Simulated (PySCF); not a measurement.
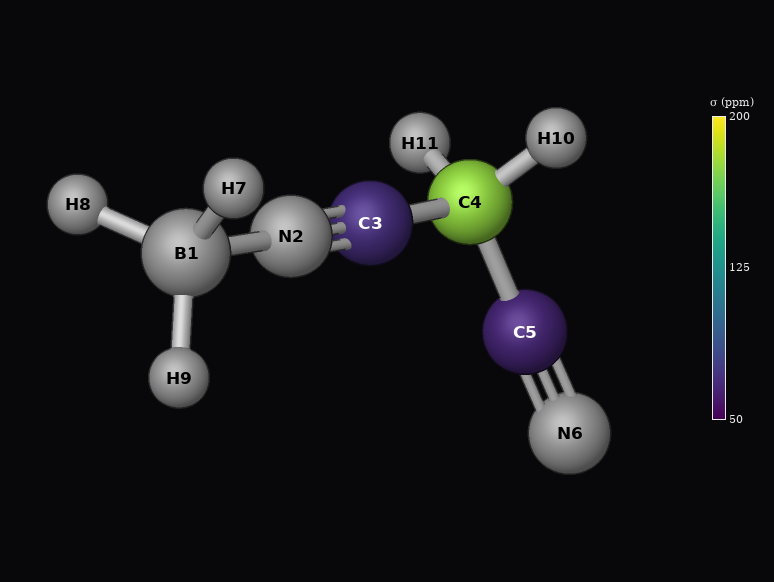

Atoms are coloured by their isotropic NMR shieldings (C only, the others grey). Computed geometry: PBE0-D3(BJ)/def2-SVP optimisation. No frequency run is at hand to confirm it as a minimum. Method: GIAO PBE0/pcSseg-1 NMR shielding, non-relativistic, IEF-PCM dimethylsulfoxide (PySCF 2.14.0).

Give the isotropic NMR shieldings of the C atoms atom by atom.

```
atom  σ (ppm)
  C3     70.2
  C4    175.4
  C5     66.7
```

Cost: the PBE0/pcSseg-1 NMR shielding run behind this (11 atoms in its input) needed 22 s of wall time on one thread (processor not recorded).
